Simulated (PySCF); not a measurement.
**Run report: Ti²⁺, atomic calculation**

- system: Ti²⁺, configuration 1s2 2s2 2p6 3s2 3p6 3d1 4s1, multiplicity 3.
- method: unrestricted wB97X, aug-cc-pVTZ-DK, spin-free X2C-1e, Gaussian nucleus (PySCF)

**Input file**
```python
from pyscf import gto, scf, dft, mp, cc
import basis_set_exchange as bse
mol = gto.M(atom="Ti 0 0 0", charge=2, spin=2, symmetry="D2h",
            basis=gto.basis.parse(bse.get_basis("aug-cc-pVTZ-DK", elements=["Ti"], fmt="nwchem")),
            nucmod="G")
mf = dft.UKS(mol, xc="WB97X").sfx2c1e()
mf.irrep_nelec = {'Ag': (4, 3), 'B1g': (1, 0), 'B1u': (2, 2), 'B2u': (2, 2), 'B3u': (2, 2)}
mf.kernel()
```

The script is an equivalent of what the driver set up; the driver started from orbitals of its own, so the log can be shorter than this script's would be, and it computed the properties (radii, ⟨L²⟩, response) afterwards. It held the occupations shell by shell, which the script's counts by irreducible representation don't always enforce.

**The program's output (extracts)**
```
damping factor = 0
level_shift factor = 0
DIIS = <class 'pyscf.scf.diis.CDIIS'>
diis_start_cycle = 1
diis_space = 10
diis_damp = 0
SCF conv_tol = 1e-09
SCF conv_tol_grad = None
number electrons alpha = 11  beta = 9
XC functionals = WB97X
    J.-D. Chai and M. Head-Gordon.,  J. Chem. Phys. 128, 084106 (2008)
cycle= 1 E= -852.785782648817  delta_E= -0.00532  |g|= 0.0143  |ddm|= 1.72
cycle= 2 E= -852.787526237228  delta_E= -0.00174  |g|= 0.0202  |ddm|= 0.154
cycle= 3 E= -852.791769920247  delta_E= -0.00424  |g|= 0.037  |ddm|= 0.0966
cycle= 4 E= -852.785827739157  delta_E= 0.00594  |g|= 0.00561  |ddm|= 0.225
cycle= 5 E= -852.785798824502  delta_E= 2.89e-05  |g|= 0.00235  |ddm|= 0.0404
cycle= 6 E= -852.785797214482  delta_E= 1.61e-06  |g|= 0.00101  |ddm|= 0.0153
cycle= 7 E= -852.78579607587  delta_E= 1.14e-06  |g|= 0.000159  |ddm|= 0.0102
cycle= 8 E= -852.785796055888  delta_E= 2e-08  |g|= 4.18e-06  |ddm|= 0.00198
cycle= 9 E= -852.785796055889  delta_E= -3.41e-13  |g|= 1.02e-06  |ddm|= 5.31e-05
converged SCF energy = -852.785796055889  <S^2> = 2.0006002  2S+1 = 3.0004001
```

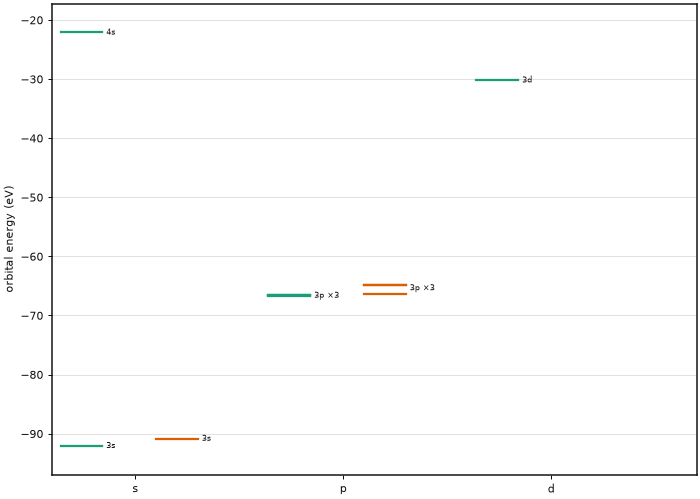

Figure 1. Orbital energies of the mean field, from the top down to −92.1 eV, by angular momentum, α spin at the left of each column and β at the right; ×n counts the orbitals under one label. The highest filled orbital is 4s α at −22.1 eV, the lowest empty one d α at −20.5 eV.

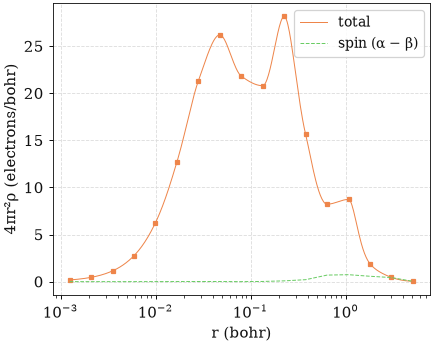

Figure 2. Spherically averaged radial density 4πr²ρ of the mean field and its spin part; markers are the stored points, which are sparse, and the line is a monotone interpolation between them. The largest stored value is 28.1 electrons/bohr at r = 0.23 bohr. Root-mean-square radii of the shells: 2p 0.321, 2s 0.352, 3s 1.07, 3p 1.15, 3d 1.45, 4s 2.99 bohr.

**Results in brief**

| quantity | value |
| --- | --- |
| outcome | converged |
| total energy | −852.785796 hartree |
| ⟨S²⟩ | 2.001 |
| ⟨L²⟩ | 6.01 |
| SCF iterations | 9 |
| hardware | 1 CPU thread, shared host |
| CPU time | 7.8 s (integrals apart) |

**Notes**

This is not the ground configuration of the species.
